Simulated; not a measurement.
# EuAl4: magnetic states, part 2 of 2

Aim: for EuAl4, compare magnetic states; the runs are relaxing the atoms and single point.

DFT PBEsol+U, scalar-relativistic, plane waves, PAW. Earlier steps stand in the parts before.

### Step 5. Single point: moments +−+−

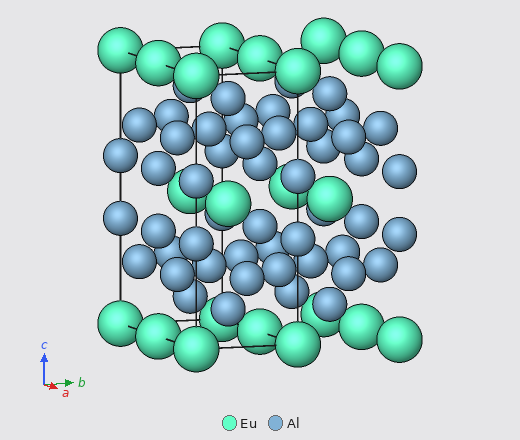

The structure of this step (europium green, aluminium light blue).

It takes the final geometry of step 2: a supercell is built; starting moments are set anew.

input.yaml reads:

```yaml
crystal:
  lattice:
    - [8.8226, 0.0, 0.0]
    - [0.0, 4.4113, 0.0]
    - [0.0, 0.0, 11.204]
  atoms:
    - { symbol: Eu, position: [0.0, 0.0, 0.0], spin: 7.0 }
    - { symbol: Eu, position: [0.5, 0.0, 0.0], spin: -7.0 }
    - { symbol: Eu, position: [0.25, 0.5, 0.5], spin: 7.0 }
    - { symbol: Eu, position: [0.75, 0.5, 0.5], spin: -7.0 }
    - { symbol: Al, position: [0.0, 0.5, 0.25] }
    - { symbol: Al, position: [0.5, 0.5, 0.25] }
    - { symbol: Al, position: [0.25, 0.0, 0.25] }
    - { symbol: Al, position: [0.75, 0.0, 0.25] }
    - { symbol: Al, position: [0.25, 0.0, 0.75] }
    - { symbol: Al, position: [0.75, 0.0, 0.75] }
    - { symbol: Al, position: [0.0, 0.5, 0.75] }
    - { symbol: Al, position: [0.5, 0.5, 0.75] }
    - { symbol: Al, position: [0.0, 0.0, 0.385213265] }
    - { symbol: Al, position: [0.5, 0.0, 0.385213265] }
    - { symbol: Al, position: [0.0, 0.0, 0.614786735] }
    - { symbol: Al, position: [0.5, 0.0, 0.614786735] }
    - { symbol: Al, position: [0.25, 0.5, 0.885213265] }
    - { symbol: Al, position: [0.75, 0.5, 0.885213265] }
    - { symbol: Al, position: [0.25, 0.5, 0.114786735] }
    - { symbol: Al, position: [0.75, 0.5, 0.114786735] }
magnetization:
  spin_polarized: true
scf:
  occupations: { method: gaussian, width: 0.05 }
  convergence: { dr2_threshold: 1.0e-09 }
output:
  eigenvalues: true
  populations: true
  write_density: true
  write_potential: true
  elf: true
  volumetric_format: npy
hamiltonian:
  xc: pbesol
  hubbard: [{ species: Eu, l: f, u_eff: 4 }]
kpoints:
  mp_grid: { grid: [8, 16, 6] }
```

The run is started by

```sh
$ dft run input.yaml --threads 8 --pin off --max-ram 32768MiB --backend cpu --events-out ev --progress --plain --runs-dir out
```

Output:

```text
Warning: RAYON_NUM_THREADS=8 ignored (pool sized by the plan → 8); use --threads N
Eu: projections on atomic orbitals take those of the free atom [Kr 4d10] 4f7 5s2 5p6 5d0 6s2, of charge +0.00 (hamiltonian.pseudopotentials.projection_atoms); the dataset's partial waves leave at most 1.0e-3 of an orbital's norm unspanned inside its sphere
Al: projections on atomic orbitals take those of the free atom [Ne] 3s2 3p1, of charge +0.00 (hamiltonian.pseudopotentials.projection_atoms); the dataset's partial waves leave at most 3.3e-8 of an orbital's norm unspanned inside its sphere
Engine: dft, x86_64-unknown-linux-gnu
Pseudopotentials: kind: paw
Pseudopotential: Eu, paw, valence charge 17, recommended cutoff 420 eV (normal), Eu.paw
Pseudopotential: Al, paw, valence charge 3, recommended cutoff 420 eV (normal), Al.paw
Functional definition: PBEsol
  exchange = pbesol_x
  correlation = pbesol_c
Crystal: 20 atoms, lattice volume = 436.050 Å³
Basis set: ecut = 420 eV, 8503 PW (Γ)
Bands: 98, of which v1, the nominal top of the filled ones, is band 58 counted from 1 (57 counted from 0)
Symmetry: 8 space group operations
Space group: Pmmn (ITA 59), of the structure as read, at distance tolerance 7.6e-5 Å
Magnetic group: BNS 59.413 (UNI 511), of the structure as read, at distance tolerance 7.6e-5 Å
k-points: 180 of 768
Non-local potential: Eu, projectors of the file, l = 0: 3, l = 1: 2, l = 2: 2, l = 3: 3
Non-local potential: Al, projectors of the file, l = 0: 2, l = 1: 2, l = 2: 1
PAW form: soft (Blöchl's): semilocal exchange-correlation on the pseudo side does not see the compensation charge
PAW frozen core: Eu, regenerated for the run's functional, and the local potential with it (the file was generated under x = pbe(κ = 0.804, μ = 0.2195149727645171), c = pbe(β = 0.06672455060314922))
PAW frozen core: Al, regenerated for the run's functional, and the local potential with it (the file was generated under x = pbe(κ = 0.804, μ = 0.2195149727645171), c = pbe(β = 0.06672455060314922))
PAW one-centre angular grid: Eu, 590 points (default); XC on 64 Gauss nodes
PAW one-centre angular grid: Al, 110 points (default); XC on 64 Gauss nodes
Initial density: superposition of atomic densities (chi_scale 0.1, normalization cell)
Starting magnetic order: antiferromagnet; a translation exchanges its spin sublattices: spin-degenerate at every k-point
Initial wavefunctions: pseudopotential atomic-orbital guess
Functional: x = pbesol(κ = 0.804, μ = 0.12345679012345678), c = pbesol(β = 0.046)
SCF iter   1: F=—  HF=-43049.888738 eV  |F-HF|=—  |Δ(HF+E_count)|=         —  Δρ=2.58e-2 (↑2.58e-2 ↓2.58e-2)  dr2=3.66e0  dr2_m=1.62e0  M=0.001 μB ∫|m|=27.629 μB  β_m=0.30  ethr=3.10e-3  ⟨swp⟩=6.8  Hψ=167803  notcnv=0  defer=1663
preconditioner: auto → Kerker (q_TF=auto, 2.188 Å⁻¹)  [metal: Δε(μ)=0.007 eV  Ē_g=6.967 eV  σ=0.050 eV  W_gap=0.08  n_scr=74 (ndim 8)  ℏωp=16.3 eV  f_vac=0.000  D(μ)=6.34/eV (n_scr^D=30)]
spin=Collinear: Kerker preconditioning applied to the charge; magnetization (m = ρ↑ − ρ↓) channel mixes plain (no charge-response kernel on spin).
SCF iter   2: F=—  HF=-43050.724397 eV  |F-HF|=—  |Δ(HF+E_count)|=   8.36e-1  Δρ=2.26e-2 (↑1.90e-2 ↓2.26e-2)  dr2=3.03e0  dr2_m=9.27e-1  M=-0.119 μB ∫|m|=28.138 μB  β_m=0.65  ethr=3.10e-3  ⟨swp⟩=2.5  Hψ=67640  notcnv=0
SCF iter   3: F=—  HF=-43055.719131 eV  |F-HF|=—  |Δ(HF+E_count)|=    4.99e0  Δρ=2.11e-2 (↑6.12e-3 ↓2.11e-2)  dr2=1.88e0  dr2_m=4.87e-1  M=0.166 μB ∫|m|=28.388 μB  β_m=0.56  ethr=2.61e-3  ⟨swp⟩=5.0  Hψ=91339  notcnv=0  defer=85
SCF iter   4: F=—  HF=-43054.626392 eV  |F-HF|=—  |Δ(HF+E_count)|=    1.09e0  Δρ=4.84e-3 (↑4.30e-3 ↓4.84e-3)  dr2=2.77e-1  dr2_m=2.48e-2  M=-0.012 μB ∫|m|=28.702 μB  β_m=0.59  ethr=1.62e-3  ⟨swp⟩=8.2  Hψ=101640  notcnv=0  defer=328
SCF iter   5: F=—  HF=-43054.697244 eV  |F-HF|=—  |Δ(HF+E_count)|=   7.09e-2  Δρ=1.62e-3 (↑1.16e-3 ↓1.62e-3)  dr2=3.37e-2  dr2_m=1.67e-3  M=-0.001 μB ∫|m|=28.740 μB  β_m=0.79  ethr=2.38e-4  ⟨swp⟩=6.8  Hψ=95686  notcnv=0  defer=274
SCF iter   6: F=—  HF=-43054.706979 eV  |F-HF|=—  |Δ(HF+E_count)|=   9.73e-3  Δρ=6.49e-4 (↑5.09e-4 ↓6.49e-4)  dr2=3.44e-3  dr2_m=4.95e-4  M=0.001 μB ∫|m|=28.709 μB  β_m=0.89  ethr=2.91e-5  ⟨swp⟩=4.3  Hψ=75657  notcnv=0  defer=126
SCF iter   7: F=—  HF=-43054.715131 eV  |F-HF|=—  |Δ(HF+E_count)|=   8.15e-3  Δρ=8.41e-4 (↑5.28e-4 ↓8.41e-4)  dr2=4.53e-3  dr2_m=9.90e-4  M=0.000 μB ∫|m|=28.689 μB  β_m=0.95  ethr=2.97e-6  ⟨swp⟩=2.8  Hψ=60056  notcnv=0  defer=65
SCF iter   8: F=—  HF=-43054.716872 eV  |F-HF|=—  |Δ(HF+E_count)|=   1.74e-3  Δρ=6.75e-4 (↑1.16e-4 ↓6.75e-4)  dr2=2.30e-3  dr2_m=4.60e-4  M=0.001 μB ∫|m|=28.688 μB  β_m=0.97  ethr=2.97e-6  ⟨swp⟩=2.5  Hψ=60376  notcnv=0  defer=45
SCF iter   9: F=—  HF=-43054.717551 eV  |F-HF|=—  |Δ(HF+E_count)|=   6.79e-4  Δρ=4.15e-4 (↑9.11e-5 ↓4.15e-4)  dr2=9.11e-4  dr2_m=1.79e-4  M=-0.000 μB ∫|m|=28.689 μB  β_m=0.96  ethr=1.98e-6  ⟨swp⟩=2.1  Hψ=41874  notcnv=0  defer=27
SCF iter  10: F=—  HF=-43054.718207 eV  |F-HF|=—  |Δ(HF+E_count)|=   6.56e-4  Δρ=3.06e-4 (↑5.89e-5 ↓3.06e-4)  dr2=4.87e-4  dr2_m=9.61e-5  M=0.001 μB ∫|m|=28.686 μB  β_m=0.83  ethr=7.85e-7  ⟨swp⟩=2.2  Hψ=51816  notcnv=0  defer=20
Initial density: handed on by an earlier stage of this run
SCF iter   1: F=—  HF=-43054.718352 eV  |F-HF|=—  |Δ(HF+E_count)|=         —  Δρ=4.29e-4 (↑1.79e-4 ↓4.29e-4)  dr2=1.02e-3  dr2_m=2.14e-4  M=0.001 μB ∫|m|=28.681 μB  ethr=8.62e-7  ⟨swp⟩=9.9  Hψ=233680  notcnv=0  defer=7353
iteration 1: the SCF starts in the orbital order of the open f shells that the search before it chose, by its bands or by converging an SCF in each of two, with that order's moments; no other order was found more than 0.2 meV higher (one found slightly lower counts as degenerate)
preconditioner: auto → Kerker (q_TF=auto, 2.188 Å⁻¹)  [metal: Δε(μ)=0.000 eV  Ē_g=8.104 eV  σ=0.050 eV  W_gap=0.00  n_scr=74 (ndim 8)  ℏωp=17.4 eV  f_vac=0.000  D(μ)=5.45/eV (n_scr^D=18)]
spin=Collinear: Kerker preconditioning applied to the charge; magnetization (m = ρ↑ − ρ↓) channel mixes plain (no charge-response kernel on spin).
SCF iter   2: F=—  HF=-43054.720986 eV  |F-HF|=—  |Δ(HF+E_count)|=   2.63e-3  Δρ=1.15e-3 (↑4.35e-4 ↓1.15e-3)  dr2=1.13e-2  dr2_m=1.20e-3  M=-0.008 μB ∫|m|=28.705 μB  β_m=0.30  ethr=8.62e-7  ⟨swp⟩=8.3  Hψ=99637  notcnv=0  defer=85
SCF iter   3: F=—  HF=-43054.718552 eV  |F-HF|=—  |Δ(HF+E_count)|=   2.43e-3  Δρ=1.16e-4 (↑1.15e-4 ↓1.16e-4)  dr2=1.35e-3  dr2_m=5.90e-7  M=-0.003 μB ∫|m|=28.689 μB  β_m=0.31  ethr=8.62e-7  ⟨swp⟩=2.4  Hψ=65694  notcnv=0  defer=471
SCF iter   4: F=—  HF=-43054.718409 eV  |F-HF|=—  |Δ(HF+E_count)|=   1.43e-4  Δρ=8.59e-5 (↑8.59e-5 ↓7.76e-5)  dr2=6.47e-4  dr2_m=6.62e-6  M=-0.002 μB ∫|m|=28.687 μB  β_m=0.64  ethr=8.62e-7  ⟨swp⟩=1.1  Hψ=32019  notcnv=0  defer=471
SCF iter   5: F=—  HF=-43054.718276 eV  |F-HF|=—  |Δ(HF+E_count)|=   1.33e-4  Δρ=4.72e-5 (↑2.46e-5 ↓4.72e-5)  dr2=1.80e-5  dr2_m=2.38e-6  M=-0.000 μB ∫|m|=28.684 μB  β_m=0.82  ethr=5.58e-7  ⟨swp⟩=1.8  Hψ=37961  notcnv=0  defer=471
SCF iter   6: F=—  HF=-43054.718277 eV  |F-HF|=—  |Δ(HF+E_count)|=   1.44e-6  Δρ=2.48e-5 (↑2.48e-5 ↓3.32e-6)  dr2=2.30e-6  dr2_m=6.01e-7  M=0.000 μB ∫|m|=28.684 μB  β_m=0.62  ethr=1.55e-8  ⟨swp⟩=2.0  Hψ=50912  notcnv=0  defer=472
SCF iter   7: F=—  HF=-43054.718276 eV  |F-HF|=—  |Δ(HF+E_count)|=   6.06e-7  Δρ=6.42e-6 (↑6.36e-6 ↓6.42e-6)  dr2=6.14e-7  dr2_m=8.21e-8  M=-0.000 μB ∫|m|=28.684 μB  β_m=0.53  ethr=1.99e-9  ⟨swp⟩=2.0  Hψ=52097  notcnv=0  defer=472
SCF iter   8: F=—  HF=-43054.718276 eV  |F-HF|=—  |Δ(HF+E_count)|=   6.74e-8  Δρ=4.11e-6 (↑1.82e-6 ↓4.11e-6)  dr2=1.69e-7  dr2_m=2.00e-8  M=-0.000 μB ∫|m|=28.684 μB  β_m=0.77  ethr=5.29e-10  ⟨swp⟩=2.1  Hψ=44599  notcnv=0  defer=472
SCF iter   9: F=—  HF=-43054.718276 eV  |F-HF|=—  |Δ(HF+E_count)|=   5.49e-9  Δρ=3.18e-7 (↑3.18e-7 ↓3.11e-7)  dr2=4.01e-9  dr2_m=3.47e-11  M=-0.000 μB ∫|m|=28.684 μB  β_m=0.87  ethr=1.45e-10  ⟨swp⟩=1.9  Hψ=38347  notcnv=0  defer=473
SCF iter  10: F=-43054.718276 eV  HF=-43054.718276 eV  |F-HF|=8.73e-11  |Δ(HF+E_count)|=  1.46e-10  Δρ=1.43e-7 (↑6.29e-8 ↓1.43e-7)  dr2=1.82e-10  dr2_m=1.35e-11  M=0.000 μB ∫|m|=28.684 μB  ethr=1.00e-12  ⟨swp⟩=11.2  Hψ=162629  notcnv=0
SCF 1 converged in 10 iterations: F = -43054.718276 eV  dr2 = 1.82e-10
SCF converged after 20 iterations (10 of them in the search for the orbital order of the open f shells)
Magnetization: 0.0000 μB (58.0000 up, 58.0000 down)
Absolute magnetization: 28.6889 μB (∫|ρ↑−ρ↓|, with the PAW one-centre terms)
Spin contamination: 14.0982 ħ² per cell (⟨S²⟩ above its minimum at these occupations)
Per-site moments (μB) at R_I (Å): [(6.909005977772604, 1.39176799329056), (-6.90900574430262, 1.39176799329056), (6.909005977772599, 1.39176799329056), (-6.909005744302619, 1.39176799329056), (-0.0025560019594998104, 1.1037673021588579), (0.0025561570665363384, 1.1037673021588579), (-0.002556001959500558, 1.1037673021588579), (0.0025561570665365756, 1.1037673021588579), (-0.002556001959500082, 1.1037673021588579), (0.0025561570665370136, 1.1037673021588577), (-0.0025560019595003507, 1.1037673021588579), (0.002556157066536979, 1.1037673021588577), (0.003010374198269131, 1.0610082276255002), (-0.003010202203402231, 1.0610082276255002), (0.003010374198269485, 1.0610082276255002), (-0.003010202203401573, 1.0610082276255002), (0.0030103741982692887, 1.0610082276255004), (-0.0030102022034013127, 1.0610082276255004), (0.0030103741982691725, 1.0610082276255004), (-0.0030102022034012633, 1.0610082276255004)]
Free energy (F): -43054.718276 eV
Harris-Foulkes:  -43054.718276 eV  (|F-HF|=8.73e-11)
Internal energy: -43054.711447 eV  (E = F + TS)
E sigma→0 (E₀):  -43054.714862 eV
Entropy (-TS):   -0.006829 eV (-0.341 meV/atom)
Fermi energy:    8.023997 eV
--- Per-component energies (eV) ---
  E_band       = -83.066304
  E_kinetic    = 1755.795391
  E_local      = -10033.872479  (includes V_loc(G=0)·N_el)
  E_nonlocal   = 2086.148844
  E_hartree    = 4195.106754
  E_xc         = -1323.147348
  E_vxc        = -1261.740421  (∫ρ·V_xc dr)
  E_hubbard    = 0.642169  (on-site DFT+U / exact-exchange correction)
  E_vhub       = -54.248300  (the Hubbard potential's part of the band-sum identity)
  E_paw        = -32434.162799  (= ΣΔE_a)
  E_vpaw       = -965.363831  (= ΣTr[D̂ρ^β])
  E_aug_tail   = -0.000041  (compensation charges beyond the density's cutoff)
  E_ewald      = -7303.875487
  E_core_change = 2.653549  (= ΣΔE_core)
  E_smearing   = -0.006829  (= −TS)
  E_closure    = -0.000000  (closes the sum)
  Σ components = -43054.718276   (vs F -43054.718276, Δ=0.00e0)
--- Band table (eV; the first three rows and the last of 360) ---
  k-point 0 ↑: bands = ["-32.7359", "-32.7359", "-29.6399", "-29.6399", "-11.6209", "-11.6169", "-11.5960", "-11.5957", "-11.5434", "-11.5432", "-9.3301", "-9.3214", "-9.3031", "-9.3026", "-9.2284", "-9.2279", "-1.3463", "-0.6812", "0.5125", "0.5127", "0.9159", "0.9354", "0.9361", "3.2219", "3.2241", "3.4385", "3.5591", "5.3243", "5.3246", "5.7391", "5.7411", "5.7455", "5.7476", "5.8304", "5.8407", "5.9341", "6.2373", "6.4804", "6.4861", "6.4984", "6.5044", "6.5085", "6.5087", "6.5147", "6.5180", "6.5483", "6.5701", "6.6146", "6.6365", "6.6703", "6.7742", "6.7919", "7.0716", "7.3249", "7.4835", "7.5313", "7.5334", "7.5637", "8.5462", "8.5911", "8.5960", "8.6637", "8.7057", "8.7321", "8.7801", "8.8955", "8.9565", "9.6812", "9.6854", "9.6952", "9.6995", "9.8988", "10.2560", "10.5614", "10.5859", "10.5993", "10.9026", "11.2278", "11.2551", "11.4740", "11.4836", "11.5117", "11.5161", "12.0339", "12.0381", "12.0589", "12.0926", "12.3006", "12.3603", "12.4726", "12.5840", "12.7317", "12.7882", "13.3790", "13.4984", "13.5670", "13.5698", "13.5707"]
[... 3 lines left out ...]
Occupation matrices written to <dir>
--- Löwdin populations: 20 sites ---
  site symbol       q [e]    m [muB]
     0     Eu     16.8778     7.1073
     1     Eu     16.8778    -7.1073
     2     Eu     16.8778     7.1073
     3     Eu     16.8778    -7.1073
     4     Al      2.9277    -0.0031
     5     Al      2.9277     0.0031
     6     Al      2.9277    -0.0031
     7     Al      2.9277     0.0031
     8     Al      2.9277    -0.0031
     9     Al      2.9277     0.0031
    10     Al      2.9277    -0.0031
    11     Al      2.9277     0.0031
    12     Al      3.0825     0.0062
    13     Al      3.0825    -0.0062
    14     Al      3.0825     0.0062
    15     Al      3.0825    -0.0062
    16     Al      3.0825     0.0062
    17     Al      3.0825    -0.0062
    18     Al      3.0825     0.0062
    19     Al      3.0825    -0.0062
  spilling = 0.003508 (of n_electrons = 116.000000)
```

It took 5.2 min on 8 threads of Intel Xeon 6975P-C (Granite Rapids), shared host; peak memory 12 GiB.

Site by site:

| atom | moment in the atom's sphere (μB) | Löwdin electrons |
| --- | --- | --- |
| Eu1 | 6.91 | 16.88 |
| Eu2 | -6.91 | 16.88 |
| Eu3 | 6.91 | 16.88 |
| Eu4 | -6.91 | 16.88 |
| Al5 | 0.00 | 2.93 |
| Al6 | 0.00 | 2.93 |
| Al7 | 0.00 | 2.93 |
| Al8 | 0.00 | 2.93 |
| Al9 | 0.00 | 2.93 |
| Al10 | 0.00 | 2.93 |
| Al11 | 0.00 | 2.93 |
| Al12 | 0.00 | 2.93 |
| Al13 | 0.00 | 3.08 |
| Al14 | 0.00 | 3.08 |
| Al15 | 0.00 | 3.08 |
| Al16 | 0.00 | 3.08 |
| Al17 | 0.00 | 3.08 |
| Al18 | 0.00 | 3.08 |
| Al19 | 0.00 | 3.08 |
| Al20 | 0.00 | 3.08 |

The Löwdin counts miss 0.41 of the 116 electrons, which the atomic orbitals do not span, so they are no charges.

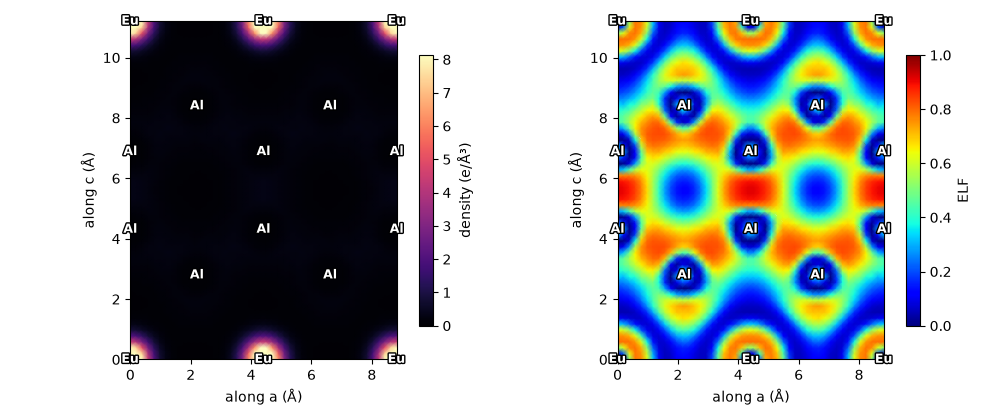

Density (left) and ELF (right) in a lattice plane of the grid's cell (edges 8.82 and 11.20 Å, at 0.000 of the third edge), which holds Eu and Al. Only atoms in the plane are labelled; the density scale stops at 8.13 e/Å³. Both are smooth fields of the valence electrons: close to the nuclei they are not physical.

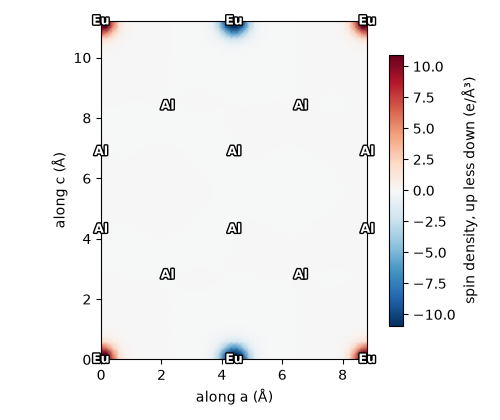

Spin density in a lattice plane of the grid's cell (edges 8.82 and 11.20 Å, at 0.000 of the third edge), which holds Eu and Al.

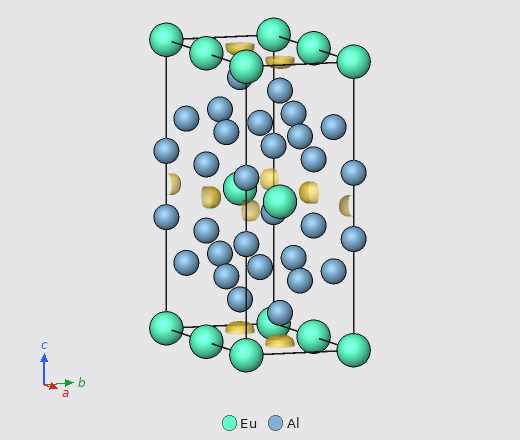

Surface of ELF = 0.85, drawn in one cell.

Outside the cores ELF peaks at 0.92 on the Al–Al line, 1.3 Å from Al.

### Step 6. The runs side by side

The summary covers parts 1 to 2.

| step | k mesh | volume (Å³/atom) | pressure (GPa) | energy above the lowest (meV/atom) | gap on the mesh (eV) | moment (μB/cell) | largest site moment (μB) | time |
| --- | --- | --- | --- | --- | --- | --- | --- | --- |
| 2 | 16×16×6 | 21.80 | -2.3 | 0.2 | 0.00 | 14.06 | 6.91 | 2.1 min |
| 3 | 16×16×6 | 21.80 | n/a | 0.2 | 0.00 | 14.06 | 6.91 | 65 s |
| 4 | 16×16×6 | 21.80 | n/a | 0.0 | 0.00 | 0.00 | 6.91 | 72 s |
| 5 | 8×16×6 | 21.80 | n/a | 0.8 | 0.00 | 0.00 | 6.91 | 5.2 min |

What this shows: The two lowest states with PBEsol+U (U: Eu 4 eV) lie within 0.3 meV/atom. The magnetic state reached may not be the lowest one. The runs treat Eu without spin-orbit coupling.
